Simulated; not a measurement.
# How the atoms sit in Tl₂Se

Tl₂Se (space group Cmcm, No. 63), a = 7.460 Å, b = 7.685 Å and c = 7.599 Å. This is the relaxed structure, by PBE.

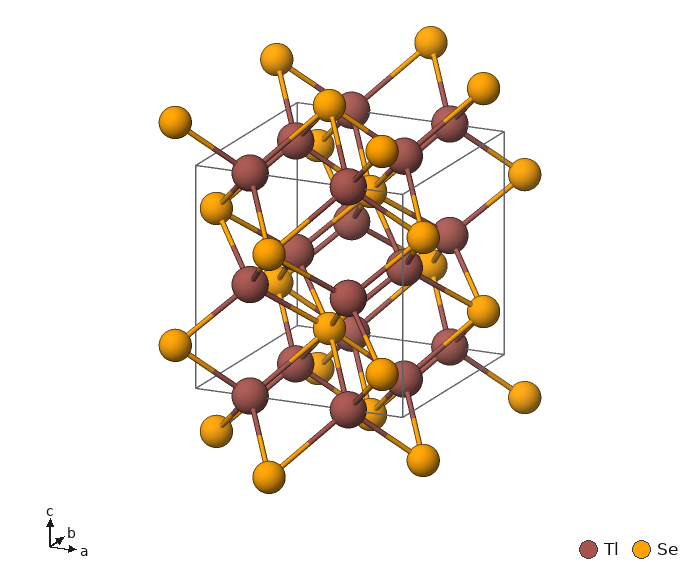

Thin lines mark the conventional cell. Atoms beyond the cell are drawn where they complete the neighbours of those inside.

Around each Tl lie four Se, at the corners of a distorted tetrahedron, two at 3.14 Å and two at 3.46 Å. The TlSe₄ tetrahedra share edges and corners with one another. Each Se is bound to eight Tl. Taken together, the bonds run through the whole crystal in three dimensions.

The conventional cell holds 4 formula units in 435.6 Å³, which makes a density of 7.44 g/cm³. The structure was constructed for the calculation and doesn't come from an experiment.

The run (cell relaxation, PBE, Tl2Se, 6 atoms, k-mesh 6×6×4, cutoff 420 eV) took 12 s on 4 threads of Arm Neoverse V2, shared host.
